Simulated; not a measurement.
# Electron–phonon scattering in Co(0001) film of 4 layers

Wanted: the electron–phonon coupling λ, α²F(ω) and the phonon-limited resistivity of Co(0001) film of 4 layers, on meshes from cheap to dear.

Method: DFT LDA, scalar-relativistic, plane waves, PAW.

## (1) The structure

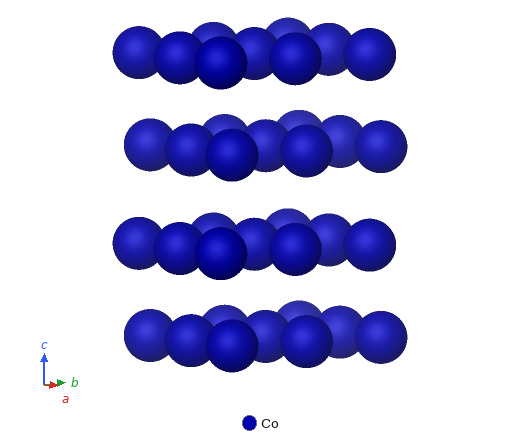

Start, viewed from the side, with the c axis up; cobalt blue. 3×3×1 cells are drawn.

The cell holds 4 atoms: 4 Co. Its edges and angles: a = 2.504 Å, b = 2.504 Å, c = 17.134 Å, α = 90.0°, β = 90.0°, γ = 120.0°. It derives from Co. Vacuum lies along c.

## (2) A first look on a coarse mesh

A single point on a coarse mesh shows the starting pressure, whether the crystal is a metal and what a step costs.

Contents of input.yaml:

```yaml
crystal:
  lattice:
    - [2.50435, 0.0, 0.0]
    - [-1.25218, 2.16884, 0.0]
    - [0.0, 0.0, 17.13439]
  atoms:
    - { symbol: Co, position: [0.33333333, 0.66666667, 0.32099184], spin: 1.8 }
    - { symbol: Co, position: [0.66666667, 0.33333333, 0.44033061], spin: 1.8 }
    - { symbol: Co, position: [0.33333333, 0.66666667, 0.55966939], spin: 1.8 }
    - { symbol: Co, position: [0.66666667, 0.33333333, 0.67900816], spin: 1.8 }
  periodic: [true, true, false]
kpoints:
  mp_grid: { grid: [9, 9, 1] }
hamiltonian:
  xc: lda
scf:
  occupations: { method: gaussian, width: 0.1 }
  lower_state_search: "off"
output:
  forces: true
  stress: true
  eigenvalues: true
  populations: true
magnetization:
  spin_polarized: true
```

Launch:

```bash
$ dft run input.yaml --threads 4 --pin off --max-ram 16384MiB --backend cpu --events-out ev --progress --plain --runs-dir out
```

Numbers of over 12 decimals in the logs are rounded to 6 here.

The program printed:

```text
[the first part of the log is left out]
  E_vxc        = -811.669464  (∫ρ·V_xc dr)
  E_paw        = -5811.732383  (= ΣΔE_a)
  E_vpaw       = -1959.477780  (= ΣTr[D̂ρ^β])
  E_aug_tail   = 0.000118  (compensation charges beyond the density's cutoff)
  E_ewald      = 234791.978033
  E_core_change = 1.673002  (= ΣΔE_core)
  E_smearing   = -0.019756  (= −TS)
  E_closure    = -0.000000  (closes the sum)
  Σ components = -20248.826022   (vs F -20248.826022, Δ=0.00e0)
--- Forces (eV/Å), atoms counted from 1 ---
  atom   1  Co     0.00000000    -0.00000000     1.17705414
  atom   2  Co    -0.00000000    -0.00000000    -0.50933466
  atom   3  Co     0.00000000     0.00000000     0.50933466
  atom   4  Co    -0.00000000     0.00000000    -1.17705414
  max |Σ_I F_I| component: 6.94e-18 eV/Å
--- 2D stress c σ (N/m, compression-positive) ---
      -23.426186      -0.000000      -0.000000
       -0.000000     -23.426186       0.000000
        0.000000       0.000000       0.000000
  P = ½ c Tr σ = -23.4262 N/m
--- Band table (eV; the first three rows and the last of 24) ---
  k-point 0 ↑: bands = ["-100.4505", "-100.4255", "-100.3563", "-100.3556", "-64.2293", "-64.1418", "-64.0459", "-63.9807", "-63.9685", "-63.9685", "-63.9471", "-63.9471", "-63.8563", "-63.8563", "-63.8560", "-63.8560", "-13.7815", "-12.4767", "-10.9764", "-10.3967", "-8.0808", "-7.9458", "-7.8197", "-7.8197", "-7.7783", "-7.7644", "-7.7644", "-7.5565", "-7.5565", "-7.4808", "-7.4808", "-6.9084", "-6.9084", "-6.5309", "-6.5309", "-6.2168", "-6.2168", "-6.1181", "-6.0843", "-6.0843", "-5.2005", "-0.4130 (-0.4208°)", "-0.2349 (-0.2557°)", "0.6355", "0.7860", "1.9708"]
  k-point 1 ↑: bands = ["-100.4457", "-100.4220", "-100.3525", "-100.3519", "-64.2198", "-64.1388", "-64.0504", "-63.9934", "-63.9847", "-63.9763", "-63.9690", "-63.9530", "-63.8828", "-63.8817", "-63.8627", "-63.8624", "-13.3641", "-12.0825", "-10.6111", "-10.1024", "-8.1928", "-8.1435", "-8.0626", "-7.8860", "-7.7346", "-7.6442", "-7.6087", "-7.6014", "-7.5563", "-7.3920", "-7.3130", "-7.1341", "-6.9665", "-6.8987", "-6.6678", "-6.5706", "-6.2234", "-6.2152", "-6.0539", "-5.1406", "-4.0138", "-0.0607 (-0.0668°)", "0.1689 (0.1472°)", "0.9994", "1.1821", "2.2963"]
  k-point 2 ↑: bands = ["-100.4332", "-100.4132", "-100.3428", "-100.3425", "-64.1949", "-64.1392", "-64.0809", "-64.0462", "-64.0066", "-64.0019", "-63.9958", "-63.9683", "-63.9489", "-63.9408", "-63.8790", "-63.8785", "-12.2147", "-11.0719", "-9.8005", "-9.5039", "-8.6889", "-8.4179", "-8.3377", "-8.0335", "-7.9872", "-7.6545", "-7.6044", "-7.5044", "-7.4291", "-7.2643", "-7.0571", "-7.0486", "-6.8795", "-6.7512", "-6.6203", "-6.5751", "-6.2309", "-6.0032", "-5.6724", "-3.8592", "-2.1180", "0.9624 (0.9598°)", "1.3762 (1.3521°)", "2.0909", "2.3681", "3.3001"]
  k-point 11 ↓: bands = ["-98.5167", "-98.5167", "-98.3496", "-98.3496", "-62.3464", "-62.3464", "-62.3433", "-62.2960", "-62.2379", "-62.2379", "-62.1536", "-62.1525", "-62.1333", "-62.1333", "-62.0527", "-62.0527", "-8.0922", "-7.9705", "-7.9705", "-7.8501", "-7.8409", "-7.4790", "-7.4790", "-6.8318", "-6.8318", "-6.4148", "-6.3976", "-6.2792", "-6.2792", "-5.6804", "-5.2873", "-4.6525", "-4.6326", "-4.6326", "-4.3848", "-4.3848", "0.3863", "0.7388", "0.7388", "1.3307", "1.3307", "1.5989", "3.2556", "4.0874", "4.0874", "5.2359"]
  ° read free of the cell's end (the report's vacuum.weakly_bound_levels)
--- Löwdin populations: 4 sites ---
  site symbol       q [e]    m [muB]
     0     Co     16.7991     1.6901
     1     Co     16.7834     1.5878
     2     Co     16.7834     1.5878
     3     Co     16.7991     1.6901
  spilling = 0.012280 (of n_electrons = 68.000000)
```

It took 11 s on 4 threads of Arm Neoverse V2, shared host; peak memory 0.57 GiB; 39 s of CPU time.

This step gave:

- magnetization: 6.333 μB
- absolute magnetization: 6.886 μB
- site moments: 1.691, 1.591, 1.591, 1.691 μB
- metallic on mesh: yes
- gap on the k-mesh: 0 eV

The cell carries a net spin moment of 6.33 μB and an absolute one of 6.89 μB.

## (3) Rough relaxation

Large forces or a large pressure at the start call for a first relaxation with loose thresholds.

input.yaml, the sections that differ from step 2:

```yaml
crystal:
  lattice:
    - [2.50435, 0.0, 0.0]
    - [-1.25218, 2.16884, 0.0]
    - [0.0, 0.0, 17.13439]
  atoms:
    - { symbol: Co, position: [0.33333333, 0.66666667, 0.32099184], spin: 1.86 }
    - { symbol: Co, position: [0.66666667, 0.33333333, 0.44033061], spin: 1.75 }
    - { symbol: Co, position: [0.33333333, 0.66666667, 0.55966939], spin: 1.75 }
    - { symbol: Co, position: [0.66666667, 0.33333333, 0.67900816], spin: 1.86 }
  periodic: [true, true, false]
scf:
  occupations: { method: gaussian, width: 0.1 }
relax:
  adjacent_minimum: "off"
  f_tol: 0.05
  max_steps: 80
  cell: { stress_2d_tol: 0.02 }
# kpoints, hamiltonian, output, magnetization: as in step 2
```

The program printed:

```text
Warning: crystal.periodic: the lattice vector that does not repeat stood 0.000° off the slab's normal, 17.134 Å along it as the deck builds it. The run solves the slab on a vector along the normal, 36.069 Å long, with every atom where it was (on the deck's vector they left 11.00 Å outside them, and the widest stretch free of ions among them is 2.04 Å). A fractional position that the run reports is one of the run's ce [...]
[...]
crystal.periodic: the lattice vector that does not repeat stood 0.000° off the slab's normal, 17.134 Å along it as the deck builds it. The run solves the slab on a vector along the normal, 36.069 Å long, with every atom where it was (on the deck's vector they left 11.00 Å outside them, and the widest stretch free of ions among them is 2.04 Å). A fractional position that the run reports is one of the run's cell, which [...]
[...]
Crystal: 4 atoms, lattice volume = 195.909 Å³
Basis set: ecut = 420 eV, 3811 PW (Γ)
Bands: 46, of which v1, the nominal top of the filled ones, is band 34 counted from 1 (33 counted from 0)
Symmetry: 12 space group operations
[...]
k-points: 12 of 81
[...]
Starting moments: Σ|m| = 7.22 μB on 4 of 4 sites
[...]
SCF iter   1: F=—  HF=-20247.507351 eV  |F-HF|=—  |Δ(HF+E_count)|=         —  Δρ=4.10e-2 (↑1.44e-2 ↓4.10e-2)  dr2=6.65e0  dr2_m=4.00e-1  M=6.911 μB ∫|m|=7.119 μB  β_m=0.30  ethr=3.10e-3  ⟨swp⟩=17.3  Hψ=8821  notcnv=0  defer=22
[...]
spin=Collinear: LDOS preconditioning applied to the charge; magnetization (m = ρ↑ − ρ↓) channel mixes plain (no charge-response kernel on spin).
SCF iter   2: F=—  HF=-20246.179659 eV  |F-HF|=—  |Δ(HF+E_count)|=    1.33e0  Δρ=1.40e-2 (↑1.40e-2 ↓1.19e-2)  dr2=4.46e-1  dr2_m=2.59e-1  M=6.883 μB ∫|m|=7.150 μB  β_m=0.33  ethr=3.10e-3  ⟨swp⟩=3.4  Hψ=2409  notcnv=0  defer=99
[...]
SCF iter  17: F=-20248.826022 eV  HF=-20248.826022 eV  |F-HF|=2.33e-10  |Δ(HF+E_count)|=  3.38e-10  Δρ=1.41e-7 (↑6.97e-8 ↓1.41e-7)  dr2=5.42e-11  dr2_m=2.57e-12  M=6.333 μB ∫|m|=6.884 μB  ethr=1.00e-12  ⟨swp⟩=1.9  Hψ=2925  notcnv=0
SCF 1 converged in 17 iterations: F = -20248.826022 eV  dr2 = 5.42e-11
[...]
relax step   1: F+E_penalty+E_count = -20248.82602229 eV  Δ(F+E_penalty+E_count) = +0.000e0 eV  max|allowed force component| = 1.177e0 eV/Å  Δτ_max = 0.0000 Å  P = -23.426 N/m  Ω = 195.909 Å³  fix = [c, alpha, beta]  reactions: c +0.000 N/m  (17 SCF iters, dr2 threshold 1.00e-7 eV, accepted)
Crystal: 4 atoms, lattice volume = 186.012 Å³
Basis set: ecut = 420 eV, 3499 PW (Γ)
[...]
Starting moments: Σ|m| = 7.22 μB on 4 of 4 sites; this step starts from the density that it was given
[...]
iter 1 solved again at ethr=4.22e-4 eV; its pass at ethr=3.10e-3 eV (dr2=2.87e-1 eV) is discarded
[...]
SCF iter  10: F=-20249.278888 eV  HF=-20249.278888 eV  |F-HF|=1.60e-7  |Δ(HF+E_count)|=   1.89e-9  Δρ=5.92e-6 (↑2.21e-6 ↓5.92e-6)  dr2=1.80e-7  dr2_m=7.27e-9  M=6.333 μB ∫|m|=6.782 μB  ethr=5.04e-10  ⟨swp⟩=13.7  Hψ=6461  notcnv=0
SCF 2 converged in 10 iterations: F = -20249.278888 eV  dr2 = 1.80e-7
relax step   2: F+E_penalty+E_count = -20249.27888786 eV  Δ(F+E_penalty+E_count) = -4.529e-1 eV  max|allowed force component| = 5.755e-1 eV/Å  Δτ_max = 0.0896 Å  P = -11.090 N/m  Ω = 186.012 Å³  energy of the carried Pulay correction = +4.081e-3 eV  fix = [c, alpha, beta]  reactions: c -0.000 N/m  (10 SCF iters, dr2 threshold 4.00e-7 eV, accepted)
Crystal: 4 atoms, lattice volume = 177.390 Å³
Basis set: ecut = 420 eV, 3313 PW (Γ)
[...]
SCF iter  10: F=-20249.368456 eV  HF=-20249.368456 eV  |F-HF|=2.85e-8  |Δ(HF+E_count)|=   7.21e-9  Δρ=2.81e-6 (↑1.47e-6 ↓2.81e-6)  dr2=3.39e-8  dr2_m=3.34e-9  M=6.341 μB ∫|m|=6.706 μB  ethr=2.27e-10  ⟨swp⟩=12.7  Hψ=7089  notcnv=0
SCF 3 converged in 10 iterations: F = -20249.368456 eV  dr2 = 3.39e-8
relax step   3: F+E_penalty+E_count = -20249.36845640 eV  Δ(F+E_penalty+E_count) = -8.957e-2 eV  max|allowed force component| = 2.492e-1 eV/Å  Δτ_max = 0.0673 Å  P = +4.196 N/m  Ω = 177.390 Å³  energy of the carried Pulay correction = +7.813e-3 eV  fix = [c, alpha, beta]  reactions: c +0.000 N/m  (10 SCF iters, dr2 threshold 4.00e-7 eV, accepted)
[...]
relax step   4: F+E_penalty+E_count = -20249.37942345 eV  Δ(F+E_penalty+E_count) = -1.097e-2 eV  max|allowed force component| = 4.920e-3 eV/Å  Δτ_max = 0.0202 Å  P = -0.447 N/m  Ω = 179.666 Å³  energy of the carried Pulay correction = +6.811e-3 eV  fix = [c, alpha, beta]  reactions: c -0.000 N/m  (9 SCF iters, dr2 threshold 4.00e-7 eV, accepted)
[...]
relax step   5: F+E_penalty+E_count = -20249.37966171 eV  Δ(F+E_penalty+E_count) = -2.383e-4 eV  max|allowed force component| = 2.290e-3 eV/Å  Δτ_max = 0.0009 Å  P = -0.017 N/m  Ω = 179.379 Å³  energy of the carried Pulay correction = +6.936e-3 eV  fix = [c, alpha, beta]  reactions: c -0.000 N/m  (7 SCF iters, dr2 threshold 1.92e-7 eV, accepted)
[...]
relax step   6: F+E_penalty+E_count = -20249.37587079 eV  Δ(F+E_penalty+E_count) = +3.791e-3 eV  max|allowed force component| = 2.299e-3 eV/Å  Δτ_max = 0.0000 Å  P = -0.193 N/m  Ω = 179.379 Å³  fix = [c, alpha, beta]  reactions: c -0.000 N/m  stress off target by 1.93e-1 N/m on what of the cell is left free  SCF on the basis re-selected at this cell (its energy is not comparable with the rows above)  (14 SCF iters)
[...]
relax step   7: F+E_penalty+E_count = -20249.37595162 eV  Δ(F+E_penalty+E_count) = -8.083e-5 eV  max|allowed force component| = 1.387e-4 eV/Å  Δτ_max = 0.0008 Å  P = -0.002 N/m  Ω = 179.244 Å³  energy of the carried Pulay correction = +5.702e-5 eV  fix = [c, alpha, beta]  reactions: c -0.000 N/m  (8 SCF iters, dr2 threshold 3.58e-8 eV, accepted)
[...]
SCF iter   1: F=—  HF=-20249.375765 eV  |F-HF|=—  |Δ(HF+E_count)|=         —  Δρ=5.61e-6 (↑5.11e-6 ↓5.61e-6)  dr2=7.81e-8  dr2_m=5.87e-10  M=6.341 μB ∫|m|=6.726 μB  β_m=0.65  ethr=9.05e-7  ⟨swp⟩=5.8  Hψ=13006  notcnv=0
eigensolver tolerance schedule: the retry pair's looser diagonalisation over-reported the residual by 7879.54 of it (diagonalisation noise at an unbounded share of the residual, at the tolerance the schedule requests for it); recorded, not acted on — ethr = c·dr2/N_el stays at c = 1.0e-1
[...]
SCF iter   2: F=—  HF=-20249.375880 eV  |F-HF|=—  |Δ(HF+E_count)|=   1.15e-4  Δρ=3.44e-6 (↑3.44e-6 ↓2.67e-6)  dr2=6.43e-8  dr2_m=3.62e-10  M=6.341 μB ∫|m|=6.726 μB  β_m=0.42  ethr=1.15e-10  ⟨swp⟩=6.2  Hψ=4232  notcnv=0
[...]
SCF iter  10: F=-20249.375880 eV  HF=-20249.375880 eV  |F-HF|=1.67e-10  |Δ(HF+E_count)|=  1.38e-10  Δρ=3.45e-8 (↑3.45e-8 ↓9.21e-9)  dr2=1.69e-12  dr2_m=2.98e-13  M=6.341 μB ∫|m|=6.726 μB  ethr=1.00e-12  ⟨swp⟩=10.9  Hψ=7260  notcnv=0
SCF 8 converged in 10 iterations: F = -20249.375880 eV  dr2 = 1.69e-12
relax step   8: F+E_penalty+E_count = -20249.37587977 eV  Δ(F+E_penalty+E_count) = +7.186e-5 eV  max|allowed force component| = 1.465e-4 eV/Å  Δτ_max = 0.0000 Å  P = -0.005 N/m  Ω = 179.244 Å³  fix = [c, alpha, beta]  reactions: c -0.000 N/m  stress off target by 4.86e-3 N/m on what of the cell is left free  SCF on the basis re-selected at this cell (its energy is not comparable with the rows above)  (10 SCF iters)
[...]
SCF converged after 10 iterations
Magnetization: 6.3409 μB (37.1704 up, 30.8296 down)
Absolute magnetization: 6.7283 μB (∫|ρ↑−ρ↓|, with the PAW one-centre terms)
[...]
Per-site moments (μB) at R_I (Å): [(1.656562, 0.975255), (1.582682, 0.975255), (1.582682, 0.975255), (1.656562, 0.975255)]
Free energy (F): -20249.375880 eV
[...]
Internal energy: -20249.362126 eV  (E = F + TS)
E sigma→0 (E₀):  -20249.369003 eV
Entropy (-TS):   -0.013753 eV (-3.438 meV/atom)
Fermi energy:    -5.414995 eV
[...]
--- Forces (eV/Å), atoms counted from 1 ---
  atom   1  Co     0.00000000     0.00000000    -0.00014646
  atom   2  Co     0.00000000    -0.00000000     0.00012088
  atom   3  Co    -0.00000000     0.00000000    -0.00012088
  atom   4  Co    -0.00000000    -0.00000000     0.00014646
  max |Σ_I F_I| component: 9.25e-18 eV/Å
--- 2D stress c σ (N/m, compression-positive) ---
       -0.004855      -0.000000       0.000000
       -0.000000      -0.004855       0.000000
        0.000000       0.000000      -0.000000
  P = ½ c Tr σ = -0.0049 N/m
--- Band table (eV; the first three rows and the last of 24) ---
  k-point 0 ↑: bands = [... 30 lower, -7.8347, -7.0674, -7.0674, -6.6587, -6.6587, -6.3726, -6.1928, -6.1928, ... 8 higher]
  k-point 1 ↑: bands = [... 30 lower, -7.6374, -7.3669, -7.1336, -7.1188, -6.8075, -6.7063, -6.3379, -6.1980, ... 8 higher]
  k-point 2 ↑: bands = [... 30 lower, -7.3199, -7.2845, -7.1085, -6.8855, -6.7214, -6.6867, -6.2077, -5.9825, ... 8 higher]
  k-point 11 ↓: bands = [... 30 lower, -5.3882, -4.7274, -4.6435, -4.6435, -4.3937, -4.3937, 0.9954, 1.5105, ... 8 higher]
  ° read free of the cell's end (the report's vacuum.weakly_bound_levels)
--- Relaxed structure (6 steps of the walk, 6 accepted, 2 SCFs on fresh bases) ---
  F+E_penalty+E_count = -20249.37587977 eV   max|allowed force component| = 1.465e-4 eV/Å   (the final SCF, on the basis selected at the relaxed cell)
  cell:  # Å, volume = 179.2436 Å³
    - [2.395470, 2.761240577339979e-6, 0]
    - [-1.197738, 2.074537, 0]
    - [0, 0, 36.068783]
  atoms:
    - { symbol: Co, position: [0.333333, 0.666667, 0.156231] }
    - { symbol: Co, position: [0.666667, 0.333333, 0.209394] }
    - { symbol: Co, position: [0.333333, 0.666667, 0.265654] }
    - { symbol: Co, position: [0.666667, 0.333333, 0.318817] }
--- Löwdin populations: 4 sites ---
  site symbol       q [e]    m [muB]
     0     Co     16.7965     1.6732
     1     Co     16.7919     1.5852
     2     Co     16.7919     1.5852
     3     Co     16.7965     1.6732
  spilling = 0.012104 (of n_electrons = 68.000000)
```

It took 40 s on 4 threads; peak memory 0.62 GiB; 2.5 min of CPU time.

Relaxation path:

```csv
step,energy less that of the first step (eV),largest force component (eV/Å),volume (Å³)
1,0.0000,1.1771,195.91
2,-0.4529,0.5755,186.01
3,-0.5424,0.2492,177.39
4,-0.5534,0.0049,179.67
5,-0.5536,0.0023,179.38
6*,-0.5498,0.0023,179.38
7,-0.5499,0.0001,179.24
8*,-0.5499,0.0001,179.24
```

Relaxation steps marked * repeat the geometry before them on a plane-wave basis chosen anew for their cell, so energy and pressure can jump there.

Forces are held to the 12 operations that the run works with; a distortion that breaks them can't arise in this run.

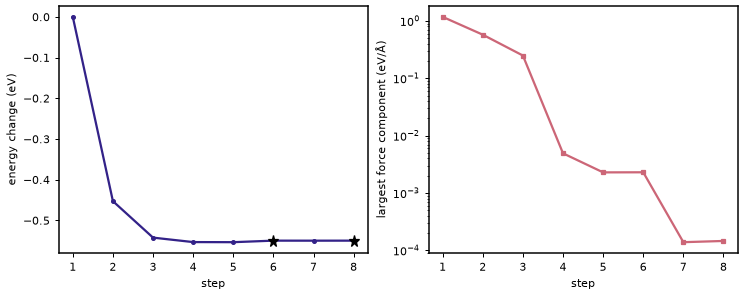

Energy and largest force along the relaxation. Stars mark steps on a basis chosen anew.

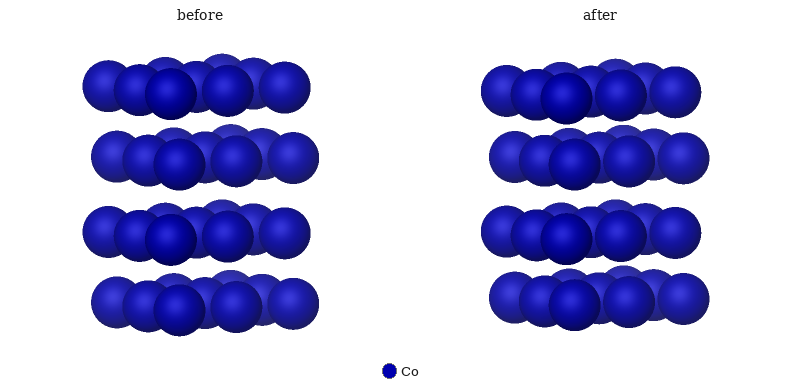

The structure before and after the relaxation, drawn at the same scale.

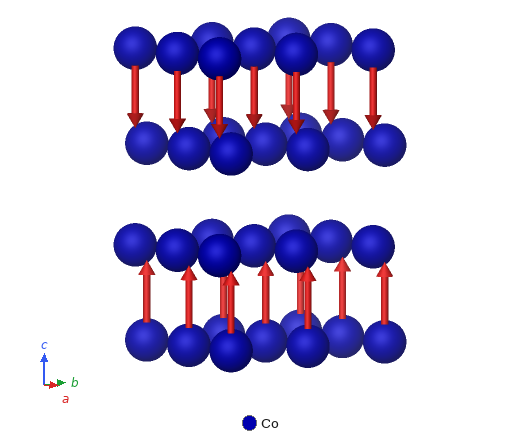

Displacements in the relaxation, exaggerated, measured against the changing cell; the longest in the cell stands for 0.14 Å. 3×3×1 cells are drawn.

```
cell as run  before  after  change
      a (Å)   2.504  2.395  -4.3 %
      b (Å)   2.504  2.395  -4.3 %
```

The atoms that moved most (Å, along periodic axes as changes of fractional coordinates times the final cell, across vacuum about the mean position):

```
atom     dx     dy      dz  length
 Co1  0.000  0.000   0.135   0.135
 Co4  0.000  0.000  -0.135   0.135
 Co3  0.000  0.000  -0.008   0.008
 Co2  0.000  0.000   0.008   0.008
```

Numbers from this step:

```
magnetization          : 6.341 μB
absolute magnetization : 6.728 μB
site moments           : 1.657, 1.583, 1.583, 1.657 μB
```

The relaxation ends with a largest force component of 1.5e-4 eV/Å.

(Continued in part 2 of 4.)

[Logs are printed without paths, hosts, clocks, repeated set-up lines and the standing remarks that a program may print on its own settings, such as how far it seeks lower states.]

[Hosts, paths, dates, database ids (printed as entryN), source tags and the programs' standing remarks are cut or masked in the printed files.]
